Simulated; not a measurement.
# AlFH₃NO···HBr: what the fields show

```xyz
9

Al   -0.1525   -0.2306   -0.2158
F    -0.1442   -0.3316    1.4592
O     1.3050   -0.2861   -1.0381
H     2.2004   -0.3719   -0.7683
N    -1.6997   -0.2132   -1.0308
H    -2.5903   -0.1814   -0.5748
H    -1.8179   -0.1980   -2.0251
Br   -0.0181    2.9435    1.5007
H    -0.1015    1.6454    2.2270
```

Not at a stationary point (largest force 1.8 eV/Å).

All numbers below come from RHF/def2-SVP.

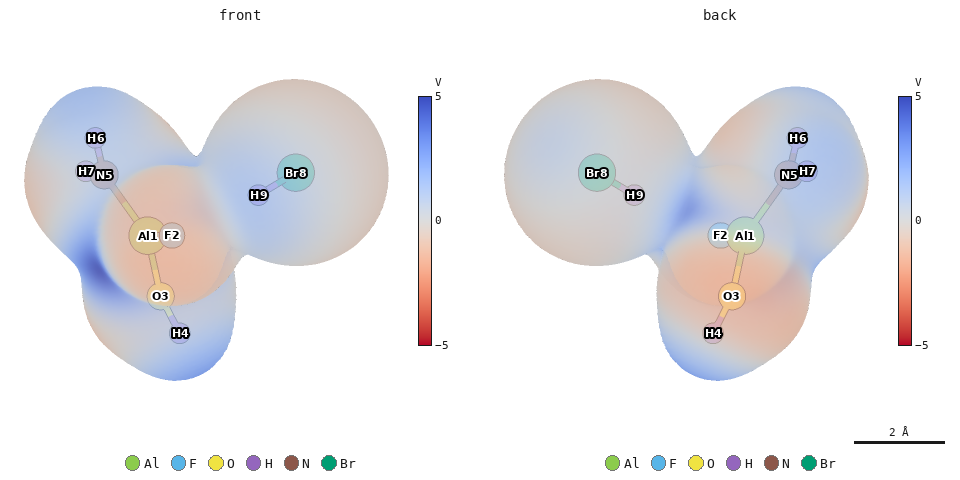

Figure 1. The molecular electrostatic potential painted on the density surface at 0.002 e/bohr³, seen from the front and from behind; red is negative and blue positive.

**Which sites attract a positive test charge, and which a negative one?**

A positive charge is drawn to the negative regions and a negative charge to the positive ones. The most negative region (about −1.6 V) lies over O3, the most positive (about +4.0 V) over Al1. Br8 shows a σ-hole: about +0.7 V at the tip opposite its bond, against about −0.3 V on its flanks. O3 is a likely acceptor of a hydrogen bond.

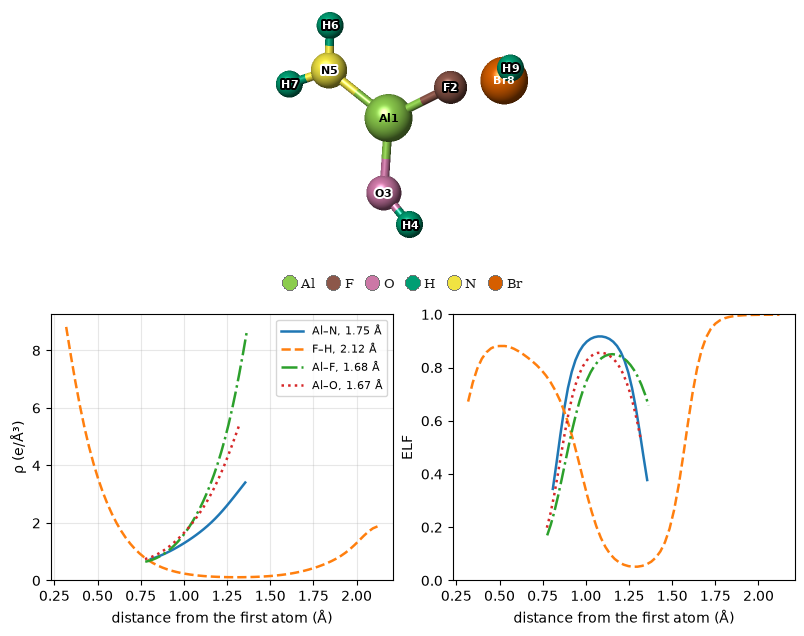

Figure 2. Electron density and ELF along straight lines between neighbouring atoms. The curves leave out the atomic cores. The structure is drawn too.

**Compare the contacts.**

Al–N (1.75 Å): ρ at the midpoint is about 0.89 e/Å³; the ELF peaks at about 0.90 between the atoms (a polar covalent bond).
F2···H9 (2.12 Å): the density falls to about 0.11 e/Å³ on the way; the ELF dips to about 0.05 between them.
Al–F (1.68 Å): ρ at the midpoint is about 0.78 e/Å³; the ELF peaks at about 0.85 in the valence shell of F, 0.5 Å from its nucleus, and is about 0.30 at the midpoint.
Al–O (1.67 Å): the density is about 0.89 e/Å³ at the midpoint; the ELF peaks at about 0.85 in the valence shell of O, 0.6 Å from its nucleus, and is about 0.40 at the midpoint.

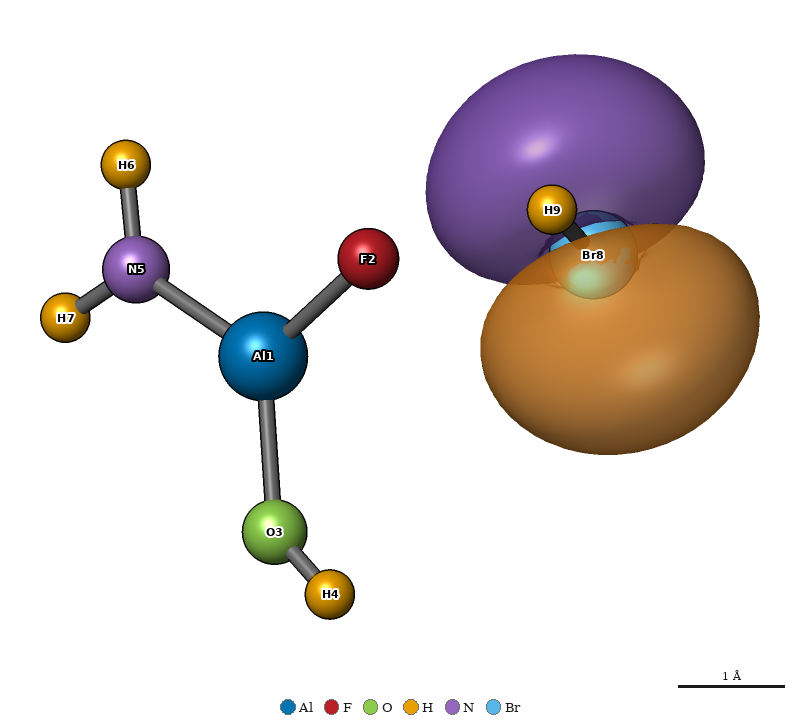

Figure 3. The HOMO−1 at ±0.1 Å⁻³ᐟ² (orange and purple are the two phases), seen at a tilt.

**Where does this orbital lie, and at what energy?**

It lies mainly on Br8 (about 95 %); largely a lone pair of Br8. Its energy is −11.69 eV.

Time and hardware: the run behind this (9 atoms in its input) took 22 s of wall time on 2 threads of Arm Neoverse V2, with a peak memory of 0.25 GiB. The command was `dft run input.yaml --threads 2 --pin off --max-ram 3072MiB --backend cpu --events-out ev --progress --plain --runs-dir out`. The host was shared, so the time is rough. The program was a development build.
